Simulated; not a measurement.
The input:

```
crystal:
  lattice:
    - [0.0, 2.375636, 2.375636]
    - [2.375636, 0.0, 2.375636]
    - [2.375636, 2.375636, 0.0]
  atoms:
    - { symbol: Be, position: [0.0, 0.0, 0.0] }
    - { symbol: Hf, position: [0.25, 0.25, 0.25] }
  symmetry: { tolerance: 0.0003 }
kpoints:
  mp_grid: { grid: [12, 12, 12], shift: [0, 0, 0] }
  band_path:
    path:
      - [0.0, 0.0, 0.0]
      - [-0.5, -0.5, 0.0]
      - [-0.375, -0.375, 0.25]
      - [-0.375, 0.0, 0.375]
      - [0.0, 0.0, 0.0]
      - [0.0, 0.0, 0.5]
      - [-0.5, -0.25, 0.25]
      - [-0.5, -0.5, 0.0]
    npoints: 8
magnetization:
  spin_polarized: false
scf:
  occupations: { method: gaussian, width: 0.1184 }
  lower_state_search: "off"
  max_iter: 200
hamiltonian:
  pseudopotentials: { kind: paw }
  xc: pbe
basis:
  ecutwfc: 420
  fft_grid_basis: typed
output:
  forces: true
  stress: true
  eigenvalues: true
  bader: true
  populations: true
  elf: true
  write_potential: true
  volumetric_format: npy
  dos:
    e_range: [-12, 8]
    de: 0.05
    projected: { site_lists: { Be: [Be], Hf: [Hf] } }
checkpoint:
  read: saved_state
```

What will the band structure and density of states look like? The path is Γ–X–U–K–Γ–L–W–X.

A metal: 2 bands cross the Fermi level along this path. At U the nearest levels lie 1.63 eV below and 0.44 eV above the Fermi level. The density of states at the Fermi level isn't well fixed here: it changes fast, and within 0.3 eV it runs from 1.2 to 3.2 per eV and cell. By projected weight, the states within 0.3 eV of the Fermi level are Hf 5d almost alone.

The structure was built from a prototype or by substitution, so it need not be a known phase. The cell is at 64 GPa in this functional. Spin-orbit coupling is left out, which matters for Hf.

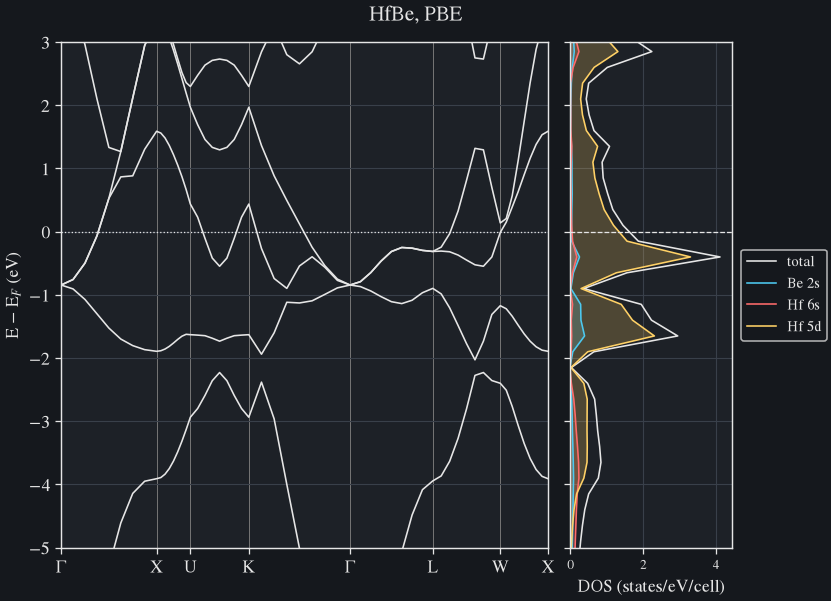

Band structure and density of states. Energies are counted from the Fermi level. The path runs straight from each named point to the next. The partial curves are projected on Löwdin-orthogonalised atomic shells.

The run behind this (2 atoms in its input) took 21 s of wall time on one thread (processor not recorded). The program was a development build.
